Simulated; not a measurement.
# Scatterers in a linear Pb chain, part 4 of 5

Aim: how strongly do single defects scatter electrons in this chain?

DFT PBE, plane waves, PAW; relaxation of a chain's period (the session's first sound run).

So far, conductance of the junction (G₀): step 5 (the open system, defect one Pb replaced by Re) 2.24.

## 7. Relaxation of the scattering region, defect one Pb replaced by Y

This step: DFT PBE, plane waves, PAW; relaxation of a junction in a chain, ends held.

System of this step: linear Pb chain, one Pb replaced by Y. The cell holds 12 atoms: 11 Pb and 1 Y. Cell: a = 7.500 Å, b = 7.500 Å, c = 35.821 Å, α = 90.0°, β = 90.0°, γ = 90.0°. Regions: held atoms, 7 atoms (7 Pb); free atoms, 5 atoms (4 Pb and 1 Y). Vacuum lies along a and b. The structure's axis is c.

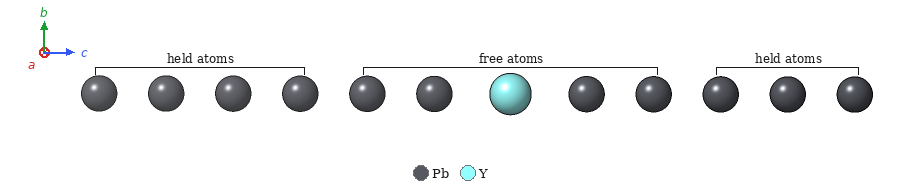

The cell of this step (lead dark grey, yttrium light teal).

5 atoms at the defect are free to relax, while 7 stay where the perfect chain has them, so that the ends still repeat as a lead.

Input file input.yaml:

```yaml
crystal:
  lattice:
    - [7.5, 0.0, 0.0]
    - [0.0, 7.5, 0.0]
    - [0.0, 0.0, 35.8207947793]
  atoms:
    - { symbol: Pb, position: [0.5, 0.5, 0.0] }
    - { symbol: Pb, position: [0.5, 0.5, 0.081490828] }
    - { symbol: Pb, position: [0.5, 0.5, 0.162981656] }
    - { symbol: Pb, position: [0.5, 0.5, 0.244472484] }
    - { symbol: Pb, position: [0.5, 0.5, 0.325963313] }
    - { symbol: Pb, position: [0.5, 0.5, 0.407454141] }
    - { symbol: "Y", position: [0.5, 0.5, 0.5], spin: 1.0 }
    - { symbol: Pb, position: [0.5, 0.5, 0.592545859] }
    - { symbol: Pb, position: [0.5, 0.5, 0.674036687] }
    - { symbol: Pb, position: [0.5, 0.5, 0.755527516] }
    - { symbol: Pb, position: [0.5, 0.5, 0.837018344] }
    - { symbol: Pb, position: [0.5, 0.5, 0.918509172] }
magnetization:
  spin_polarized: true
kpoints:
  mp_grid: { grid: [1, 1, 2] }
scf:
  occupations: { method: fermi_dirac, width: 0.05 }
hamiltonian:
  xc: pbe
relax:
  constraints: [{ sites: [0, 1, 2, 3, 9, 10, 11] }]
  f_tol: 0.03
  max_steps: 40
```

Command:

```
$ dft run input.yaml --threads 4 --pin off --max-ram 8192MiB --backend cpu --events-out ev --progress --plain --runs-dir out
```

Numbers of over 12 decimals in the logs are rounded to 6 here.

The log of the run:

```text
[...]
Crystal: 12 atoms, lattice volume = 2014.920 Å³
Basis set: ecut = 420 eV, 39391 PW (Γ), exchange–correlation on 108×108×480 points (8 copies of the dense FFT grid, shifted against one another)
Bands: 100, of which v1, the nominal top of the filled ones, is band 83 counted from 1 (82 counted from 0)
Symmetry: 16 space group operations
[...]
k-points: 2
[...]
Starting moments: Σ|m| = 1 μB on 1 of 12 sites
[...]
SCF iter   1: F=—  HF=-134803.180497 eV  |F-HF|=—  |Δ(HF+E_count)|=         —  Δρ=5.40e-3 (↑5.40e-3 ↓3.92e-3)  dr2=1.67e1  dr2_m=5.64e-2  M=0.469 μB ∫|m|=0.782 μB  β_m=0.30  ethr=3.10e-3  ⟨swp⟩=6.5  Hψ=1563  notcnv=0
[...]
SCF iter  18: F=-134801.950029 eV  HF=-134801.950030 eV  |F-HF|=2.36e-7  |Δ(HF+E_count)|=   1.48e-6  Δρ=2.85e-6 (↑2.85e-6 ↓1.72e-6)  dr2=5.23e-7  dr2_m=5.70e-8  M=2.055 μB ∫|m|=3.925 μB  ethr=3.52e-10  ⟨swp⟩=3.8  Hψ=1069  notcnv=0
SCF 1 converged in 18 iterations: F = -134801.950029 eV  dr2 = 5.23e-7
[...]
relax step   1: F+E_penalty+E_count = -134801.95002930 eV  Δ(F+E_penalty+E_count) = +0.000e0 eV  max|allowed force component| = 4.306e-1 eV/Å  Δτ_max = 0.0000 Å  (18 SCF iters, dr2 threshold 2.25e-5 eV, accepted)
[...]
SCF iter  11: F=-134802.053795 eV  HF=-134802.053795 eV  |F-HF|=2.65e-7  |Δ(HF+E_count)|=   7.24e-7  Δρ=1.06e-6 (↑8.85e-7 ↓1.06e-6)  dr2=3.19e-7  dr2_m=7.10e-9  M=1.988 μB ∫|m|=3.819 μB  ethr=3.52e-10  ⟨swp⟩=1.2  Hψ=1335  notcnv=0
SCF 2 converged in 11 iterations: F = -134802.053795 eV  dr2 = 3.19e-7
relax step   2: F+E_penalty+E_count = -134802.05379507 eV  Δ(F+E_penalty+E_count) = -1.038e-1 eV  max|allowed force component| = 1.880e-1 eV/Å  Δτ_max = 0.1025 Å  (11 SCF iters, dr2 threshold 1.16e-5 eV, accepted)
[...]
SCF iter  12: F=-134802.096550 eV  HF=-134802.096550 eV  |F-HF|=1.28e-9  |Δ(HF+E_count)|=   7.48e-7  Δρ=7.39e-7 (↑7.39e-7 ↓7.25e-7)  dr2=4.77e-8  dr2_m=5.83e-9  M=1.835 μB ∫|m|=3.781 μB  ethr=1.72e-10  ⟨swp⟩=1.8  Hψ=1232  notcnv=0
SCF 3 converged in 12 iterations: F = -134802.096550 eV  dr2 = 4.77e-8
relax step   3: F+E_penalty+E_count = -134802.09654999 eV  Δ(F+E_penalty+E_count) = -4.275e-2 eV  max|allowed force component| = 1.298e-1 eV/Å  Δτ_max = 0.1142 Å  (12 SCF iters, dr2 threshold 2.21e-6 eV, accepted)
[...]
relax step   4: F+E_penalty+E_count = -134802.10046785 eV  Δ(F+E_penalty+E_count) = -3.918e-3 eV  max|allowed force component| = 5.042e-2 eV/Å  Δτ_max = 0.0478 Å  (13 SCF iters, dr2 threshold 3.21e-6 eV, accepted)
SCF iter   1: F=—  HF=-134802.101551 eV  |F-HF|=—  |Δ(HF+E_count)|=         —  Δρ=5.87e-5 (↑4.83e-5 ↓5.87e-5)  dr2=3.27e-3  dr2_m=5.18e-6  M=1.782 μB ∫|m|=3.800 μB  β_m=0.65  ethr=1.96e-5  ⟨swp⟩=2.0  Hψ=834  notcnv=0  defer=4
[...]
SCF iter  15: F=-134802.100975 eV  HF=-134802.100975 eV  |F-HF|=6.72e-9  |Δ(HF+E_count)|=   3.06e-8  Δρ=2.26e-7 (↑2.26e-7 ↓1.74e-7)  dr2=1.20e-8  dr2_m=2.03e-10  M=1.795 μB ∫|m|=3.792 μB  ethr=2.67e-11  ⟨swp⟩=3.0  Hψ=1248  notcnv=0
SCF 5 converged in 15 iterations: F = -134802.100975 eV  dr2 = 1.20e-8
relax step   5: F+E_penalty+E_count = -134802.10097524 eV  Δ(F+E_penalty+E_count) = -5.074e-4 eV  max|allowed force component| = 1.385e-3 eV/Å  Δτ_max = 0.0081 Å  (15 SCF iters, accepted)
SCF converged after 15 iterations
Magnetization: 1.7952 μB (83.3976 up, 81.6024 down)
Absolute magnetization: 3.8332 μB (∫|ρ↑−ρ↓|, with the PAW one-centre terms)
[...]
Per-site moments (μB) at R_I (Å): [(0.111918, 1.204115), (-0.049976, 1.204115), (0.0074582, 1.204115), (0.119372, 1.204115), (-0.074558, 1.189463), (0.046481, 1.189463), (0.397967, 1.279898), (0.046481, 1.189463), (-0.074558, 1.189463), (0.119372, 1.204115), (0.0074582, 1.204115), (-0.049976, 1.204115)]
Free energy (F): -134802.100975 eV
[...]
Internal energy: -134801.960629 eV  (E = F + TS)
E sigma→0 (E₀):  -134802.030802 eV
Entropy (-TS):   -0.140346 eV (-11.696 meV/atom)
Fermi energy:    -1.261539 eV
[...]
--- Forces (eV/Å), atoms counted from 1 ---
  atom   1  Pb     0.00000000    -0.00000000     0.00000000
  atom   2  Pb    -0.00000000    -0.00000000     0.14068503
  atom   3  Pb    -0.00000000    -0.00000000    -0.05513697
  atom   4  Pb    -0.00000000     0.00000000     0.34010495
  atom   5  Pb     0.00000000     0.00000000    -0.00138544
  atom   6  Pb    -0.00000000    -0.00000000    -0.00002528
  atom   7  Y      0.00000000     0.00000000     0.00000000
  atom   8  Pb    -0.00000000    -0.00000000     0.00002528
  atom   9  Pb    -0.00000000     0.00000000     0.00138544
  atom  10  Pb    -0.00000000     0.00000000    -0.34010495
  atom  11  Pb    -0.00000000    -0.00000000     0.05513697
  atom  12  Pb    -0.00000000    -0.00000000    -0.14068503
  max |Σ_I F_I| component: 3.36e-24 eV/Å
--- Relaxed structure (5 steps of the walk, 5 accepted, 0 SCFs on fresh bases) ---
  F+E_penalty+E_count = -134802.10097524 eV   max|allowed force component| = 1.385e-3 eV/Å
  atoms:
    - { symbol: Pb, position: [0.5, 0.5, 0.0] }
    - { symbol: Pb, position: [0.5, 0.5, 0.081490828] }
    - { symbol: Pb, position: [0.5, 0.5, 0.162981656] }
    - { symbol: Pb, position: [0.5, 0.5, 0.244472] }
    - { symbol: Pb, position: [0.5, 0.5, 0.332881] }
    - { symbol: Pb, position: [0.5, 0.5, 0.413380] }
    - { symbol: Y, position: [0.5, 0.5, 0.500000] }
    - { symbol: Pb, position: [0.5, 0.5, 0.586620] }
    - { symbol: Pb, position: [0.5, 0.5, 0.667119] }
    - { symbol: Pb, position: [0.5, 0.5, 0.755528] }
    - { symbol: Pb, position: [0.5, 0.5, 0.837018] }
    - { symbol: Pb, position: [0.5, 0.5, 0.918509] }
```

The job ended after 86 s (4 threads of Intel Xeon Platinum 8375C at 2.90GHz (Ice Lake), shared host; peak memory 3.8 GiB; 5.3 min of CPU time).

The steps of the relaxation:

```tsv
step	energy less that of the first step (eV)	largest force component (eV/Å)
1	0.0000	0.4306
2	-0.1038	0.1880
3	-0.1465	0.1298
4	-0.1504	0.0504
5	-0.1509	0.0014
```

The run keeps the 16 symmetry operations that it works with, so distortions that break them were not tested.

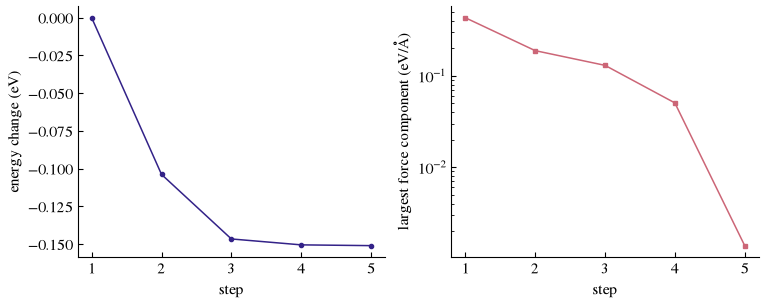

Energy and largest force along the relaxation.

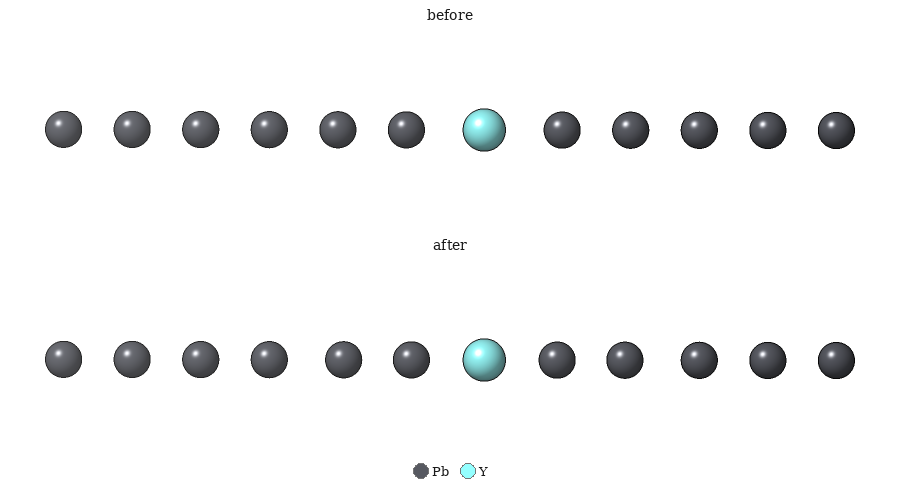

The structure before and after the relaxation, drawn at the same scale.

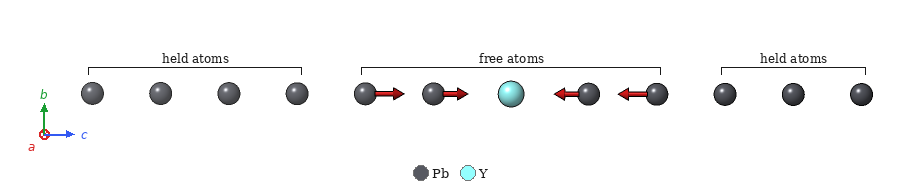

Displacements in the relaxation, exaggerated; the longest in the cell stands for 0.25 Å.

The atoms that moved most (Å):

```tsv
atom	dx	dy	dz	length
Pb5	0.000	0.000	0.248	0.248
Pb9	0.000	0.000	-0.248	0.248
Pb6	0.000	0.000	0.212	0.212
Pb8	0.000	0.000	-0.212	0.212
```

Numbers from this step:

```
energy at zero smearing : -134802.0308 eV
total moment            : 1.795 μB
absolute moment         : 3.833 μB
```

Site moment by atom:

```tsv
atom	site moment (μB)
Pb1	0.112
Pb2	-0.050
Pb3	0.007
Pb4	0.119
Pb5	-0.075
Pb6	0.046
Y7	0.398
Pb8	0.046
Pb9	-0.075
Pb10	0.119
Pb11	0.007
Pb12	-0.050
```

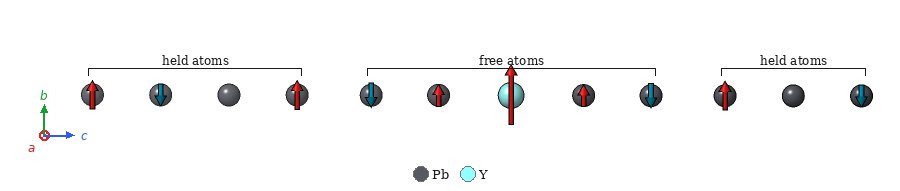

Site moment as arrows, the longest 0.398 μB. Up and down stand for the sign. Arrows give size and sign along the axis of quantisation, drawn up and down the page. Each arrow also spans its atom, so small moments look longer than they are. The two directions have two colours.

The largest force component on a free atom ends at 0.001 eV/Å, under the limit of 0.03. Y ends nearest to Pb at 3.10 Å and Pb at 3.10 Å; its sphere holds +0.40 μB.

## 8. Transmission between the leads, defect one Pb replaced by Y

This step: DFT PBE, plane waves, PAW; transmission of a junction in a chain.

The transmission is computed for this geometry in the same way.

Input file input.yaml:

```yaml
crystal:
  lattice:
    - [7.5, 0.0, 0.0]
    - [0.0, 7.5, 0.0]
    - [0.0, 0.0, 35.8207947793]
  atoms:
    - { symbol: Pb, position: [0.5, 0.5, 0.0] }
    - { symbol: Pb, position: [0.5, 0.5, 0.081490828] }
    - { symbol: Pb, position: [0.5, 0.5, 0.162981656] }
    - { symbol: Pb, position: [0.5, 0.5, 0.244472484] }
    - { symbol: Pb, position: [0.5, 0.5, 0.3328811861], spin: -0.07 }
    - { symbol: Pb, position: [0.5, 0.5, 0.4133803954] }
    - { symbol: "Y", position: [0.5, 0.5, 0.5], spin: 0.4 }
    - { symbol: Pb, position: [0.5, 0.5, 0.5866196046] }
    - { symbol: Pb, position: [0.5, 0.5, 0.6671188139], spin: -0.07 }
    - { symbol: Pb, position: [0.5, 0.5, 0.755527516] }
    - { symbol: Pb, position: [0.5, 0.5, 0.837018344] }
    - { symbol: Pb, position: [0.5, 0.5, 0.918509172] }
magnetization:
  spin_polarized: true
kpoints:
  mp_grid: { grid: [1, 1, 4] }
scf:
  occupations: { method: fermi_dirac, width: 0.05 }
hamiltonian:
  xc: pbe
output:
  transmission:
    e_range: [-2, 2]
    de: 0.035
    kmesh: [1, 1]
    reduced_basis: true
    leads: [[11, 0]]
  dos: { projected: true, e_range: [-4, 3] }
  write_potential: true
  write_density: true
  volumetric_format: npy
```

The log of the run:

```text
[...]
Crystal: 12 atoms, lattice volume = 2014.920 Å³
Basis set: ecut = 420 eV, 39391 PW (Γ)
Bands: 100, of which v1, the nominal top of the filled ones, is band 83 counted from 1 (82 counted from 0)
Symmetry: 16 space group operations
[...]
k-points: 3 of 4
[...]
Starting moments: Σ|m| = 0.54 μB on 3 of 12 sites
[...]
SCF iter   1: F=—  HF=-134803.573692 eV  |F-HF|=—  |Δ(HF+E_count)|=         —  Δρ=4.91e-3 (↑4.91e-3 ↓4.44e-3)  dr2=7.63e0  dr2_m=1.03e-2  M=0.035 μB ∫|m|=0.220 μB  β_m=0.30  ethr=3.10e-3  ⟨swp⟩=6.7  Hψ=2228  notcnv=0
[...]
SCF iter  28: F=-134802.103151 eV  HF=-134802.103151 eV  |F-HF|=4.95e-10  |Δ(HF+E_count)|=   8.00e-9  Δρ=1.03e-7 (↑1.03e-7 ↓9.15e-8)  dr2=1.01e-9  dr2_m=1.09e-10  M=1.271 μB ∫|m|=3.463 μB  ethr=2.78e-12  ⟨swp⟩=10.7  Hψ=2318  notcnv=0
SCF 1 converged in 28 iterations: F = -134802.103151 eV  dr2 = 1.01e-9
[...]
at 2 of the mixer's solves, the last at iteration 16, it left a direction of its history that read negative out of its fit and stepped the other way along it
transmission: 90 of 540 steps passed
transmission: 135 of 540 steps passed
[...]
transmission: 540 of 540 steps passed
[...]
SCF converged after 28 iterations
Magnetization: 1.2713 μB (83.1356 up, 81.8644 down)
Absolute magnetization: 3.5042 μB (∫|ρ↑−ρ↓|, with the PAW one-centre terms)
[...]
Per-site moments (μB) at R_I (Å): [(0.108730, 1.204115), (-0.056165, 1.204115), (-0.010238, 1.204115), (0.117619, 1.204115), (-0.074098, 1.189463), (0.013048, 1.189463), (0.330284, 1.279898), (0.013048, 1.189463), (-0.074098, 1.189463), (0.117619, 1.204115), (-0.010238, 1.204115), (-0.056165, 1.204115)]
Free energy (F): -134802.103151 eV
[...]
Internal energy: -134801.966199 eV  (E = F + TS)
E sigma→0 (E₀):  -134802.034675 eV
Entropy (-TS):   -0.136951 eV (-11.413 meV/atom)
Fermi energy:    -1.247193 eV
[...]
--- Band table (eV; the first three rows and the last of 6) ---
  k-point 0 ↑: bands = [... 79 lower, -1.5816, -1.5680, -1.5680, -1.1791, -1.1791, -1.1709, -0.9318, -0.9318, ... 13 higher]
  k-point 1 ↑: bands = [... 79 lower, -1.5917, -1.4755, -1.4755, -1.2434, -1.2434, -1.1716, -0.8612, -0.8612, ... 13 higher]
  k-point 2 ↑: bands = [... 79 lower, -1.3953, -1.3887, -1.3887, -1.3318, -1.3318, -1.1738, -0.7774, -0.7774, ... 13 higher]
  k-point 2 ↓: bands = [... 79 lower, -1.3937, -1.3937, -1.1708, -1.1544, -1.1544, -0.9872, -0.6860, -0.6860, ... 13 higher]
--- Transmission ---
  basis      : 497 plane waves across, 45 finite elements along
  points     : 1, standing for a mesh of 1 x 1
[...]
filled         : 1.5 meV under the level at which it is neutral
    channels       : 3.000000e0 up, 3.000000e0 down
[...]
junction   : crystal 0 to crystal 0, 1.46 to 34.36 Å
    transmission   : 1.774272e0 up, 9.840290e-1 down
[...]
conductance    : 1.8583e14 S/m² at 300 K (1.8539e14 on every other energy)
[...]
resistance     : 2.6943e-3 Ω µm² beyond half of each lead's own
```

The job ended after 1.9 min (4 threads; peak memory 4.4 GiB).

Numbers from this step:

```
energy at zero smearing                                       : -134802.0347 eV
total moment                                                  : 1.271 μB
absolute moment                                               : 3.504 μB
transmission at the energy nearest the Fermi level, spin up   : 1.774
transmission at the energy nearest the Fermi level, spin down : 0.9840
step of the lead's Hamiltonian                                : 150.1 meV
conductance of the junction                                   : 1.349 G₀
```

Table of transmission by energy, zero at the Fermi level:

```tsv
energy (eV)	spin up	spin down
-2.000	0.843	0.606
-1.790	0.969	0.730
-1.615	0.976	0.829
-1.405	0.961	0.895
-1.195	0.939	0.905
-0.985	0.923	0.869
-0.810	0.920	0.812
-0.600	1.04	0.728
-0.390	2.74	2.61
-0.355	2.96	2.55
-0.215	2.26	1.42
-0.075	2.46	0.949
-0.005	1.77	0.984
0.205	0.559	1.53
0.415	0.779	1.34
0.590	1.29	1.14
0.800	1.93	1.88
1.010	2.20	2.18
1.115	2.24	2.20
1.185	2.25	2.16
1.290	2.25	1.89
1.395	2.20	1.49
1.605	1.47	1.03
1.815	0.834	0.965
```

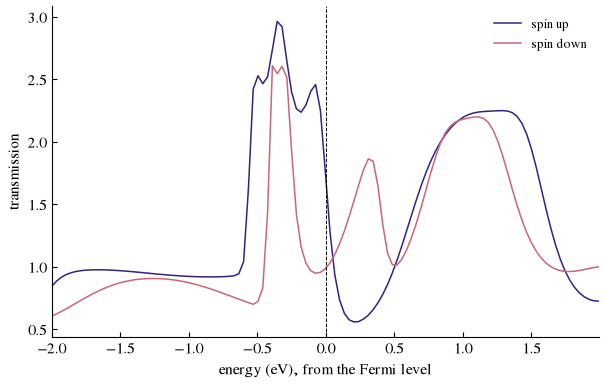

Transmission against energy.

Table of open channels of the lead by energy, zero at the Fermi level:

```tsv
energy (eV)	spin up	spin down
-2.000	1	1
-1.790	1	1
-1.615	1	1
-1.405	1	1
-1.195	1	1
-0.985	1	1
-0.810	3	1
-0.600	3	1
-0.390	3	3
-0.215	3	3
-0.005	3	3
0.205	3	3
0.415	3	3
0.590	3	3
0.800	3	3
1.010	3	3
1.185	3	3
1.395	3	3
1.605	3	3
1.815	3	3
```

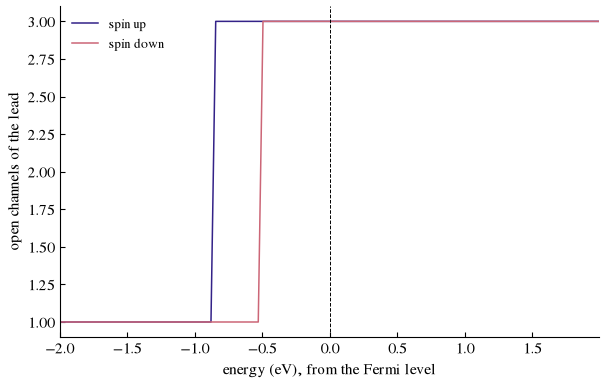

Open channels of the lead, plotted against energy.

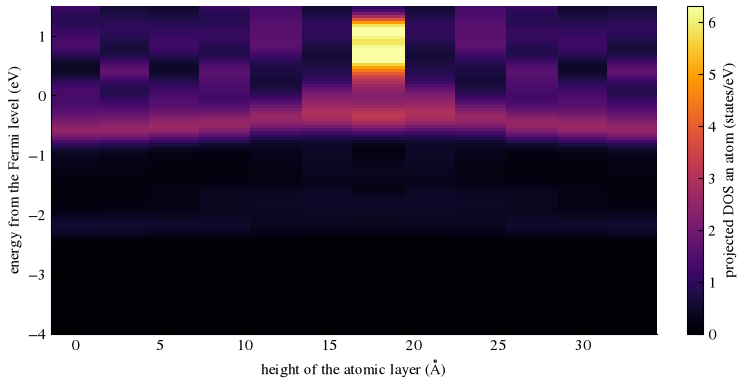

Projected DOS an atom over height of the atomic layer and energy from the Fermi level. Layers: Pb Pb Pb Pb Pb Pb Y Pb Pb Pb Pb Pb (hydrogen named only where alone); broadened by a Gaussian of 0.15 eV, since few k-points sample the long cell.

Site moment by atom:

```tsv
atom	site moment (μB)
Pb1	0.109
Pb2	-0.056
Pb3	-0.010
Pb4	0.118
Pb5	-0.074
Pb6	0.013
Y7	0.330
Pb8	0.013
Pb9	-0.074
Pb10	0.118
Pb11	-0.010
Pb12	-0.056
```

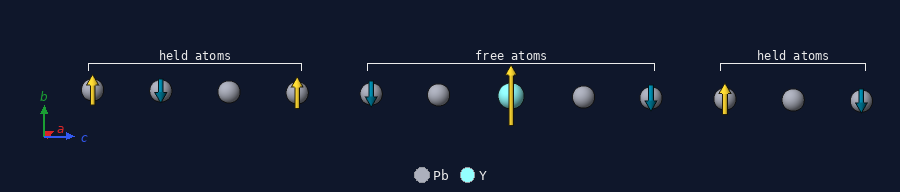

Site moment as arrows, the longest 0.330 μB. Up and down stand for the sign. Arrows give size and sign along the axis of quantisation, drawn up and down the page. Each arrow also spans its atom, so small moments look longer than they are. The two directions have two colours.

The conductance is 1.35 G₀, with 3 spin-up and 3 spin-down channels open in the lead. The lead's Hamiltonian steps by 150.1 meV, which the program calls too much for a lead. The largest term of the program's error estimate is 136 %.

[end of part 4 of 5]

[Logs are printed without paths, hosts, clocks, repeated set-up lines and the standing remarks that a program may print on its own settings, such as how far it seeks lower states.]

[Hosts, paths, dates, database ids (printed as entryN), source tags and the programs' standing remarks are cut or masked in the printed files.]
